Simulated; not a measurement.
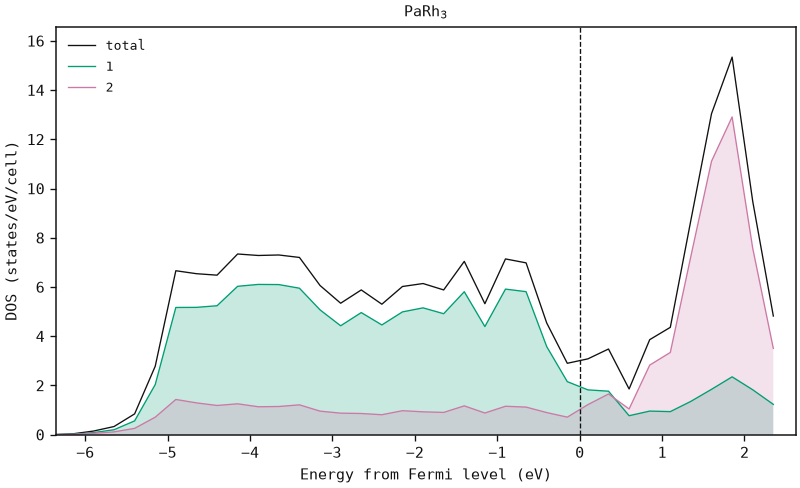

Density of states. Energies are counted from the Fermi level. The partial curves are projected on Löwdin-orthogonalised atomic shells.

The material is PaRh3 (amorphous cell), 4 atoms in the cell.

Level of theory: DFT with r2SCAN, PAW plane waves, spin-polarised, 5×5×4 k mesh, Fermi-Dirac smearing of 0.1 eV.

The numbered curves are projections. Which is which? The candidates: Pa, Rh.

1 is Rh; 2 is Pa.

What is the density of states at the Fermi level?

It is a metal. The density of states at the Fermi level is about 3 per eV and cell (mean within 0.25 eV), or 0.75 per atom.

The atoms aren't at rest in this cell (largest force 3.3 eV/Å), so the relaxed material can differ. Some starting moments didn't survive the run. Spin-orbit coupling is left out, which matters for Pa.

Cost: the run behind this (4 atoms in its input) took 2.3 min on one thread of Intel Xeon Platinum 8488C (Sapphire Rapids). The host was shared, and the program was a development build.
